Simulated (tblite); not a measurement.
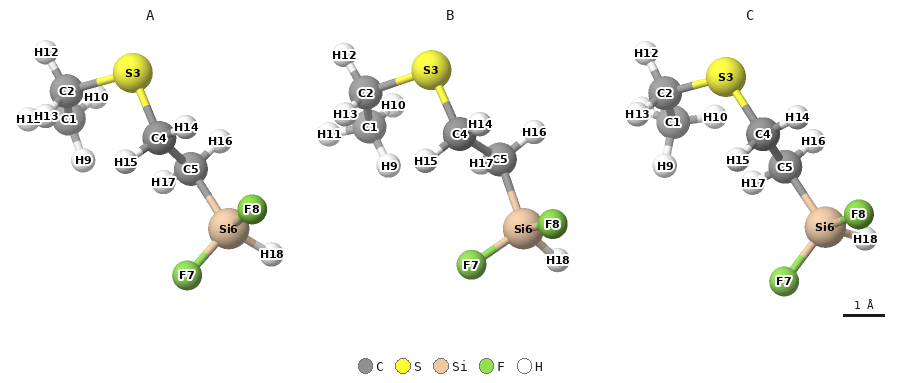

3 geometries from one relaxation of C4H10F2SSi, in shuffled order. Style: ball-and-stick. Shown from a free direction.

All numbers below come from GFN2-xTB geometry optimisation, gas phase (tblite). 

**Order the frames from highest to lowest energy.**

C, A, B. They are steps 0, 48, 133, at +81.6 kJ/mol, +3.09 kJ/mol relative to the last. H17 moves most after the best rigid fit: 0.94 Å. Largest moves by element: H 0.94 Å, F 0.55 Å, C 0.41 Å, S 0.28 Å, Si 0.09 Å. Among the contacts that change: Si6–F7 1.684 → 1.602 Å, C2–S3 1.773 → 1.826 Å, C2–H12 1.131 → 1.090 Å, Si6–H18 1.480 → 1.441 Å. Bond angles that change, for instance: C2–S3–C4 115.6° → 101.4°, C5–Si6–H18 106.2° → 118.7°, F7–Si6–F8 112.7° → 101.5°. Groups turn about C5–Si6 by about 30°, S3–C4 by about 30°, C1–C2 by about 30°. Over 133 geometry steps the energy falls by 81.6 kJ/mol. Cost: 1 s on 1 thread of Arm Neoverse V1, with other jobs on the host.
